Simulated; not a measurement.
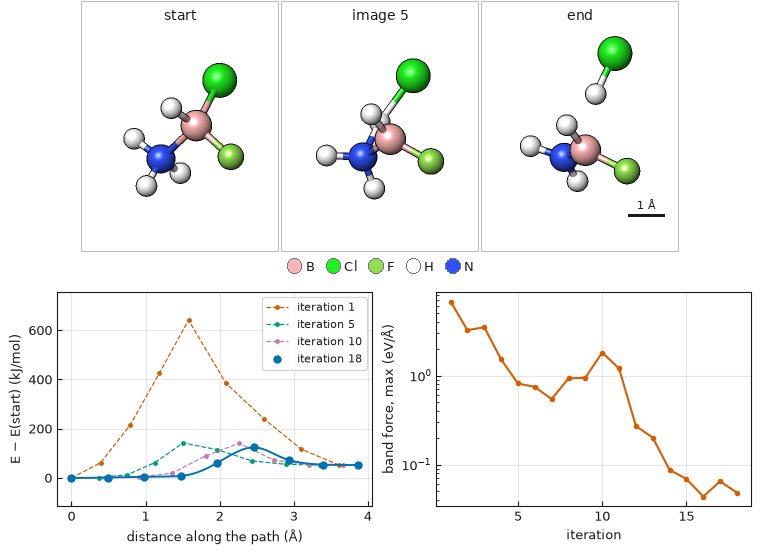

A search for the minimum-energy path of BNH₄ClF by the nudged elastic band. Images are numbered from 0 (start) to 8 (end). The plot follows the band through its iterations. A ball-and-stick model, seen from a free direction.

All numbers below come from RKS BHLYP-D4/def2-SVP. Settings: 7 movable images; climbing image; force threshold 0.05 eV/Å; iteration limit 60; starting path through a guess of the saddle point.

**How did the profile develop, and is the result final?**

The result is final at these settings. The band converged in 18 iterations. The largest component of the band force went from 6.8 to 0.048 eV/Å. The climbing image converged on the top of the path. Its vibrational analysis gives one imaginary mode (1115i cm⁻¹), as a transition state must have. The first iteration put the highest image at 641.1 kJ/mol. Forward barrier 124.0 kJ/mol, backward barrier 71.6 kJ/mol, with image 5 at the top; the reaction energy is +52.5 kJ/mol.

The run took 5.9 min on 1 thread of Arm Neoverse V1 (shared host), peak memory 0.15 GiB.
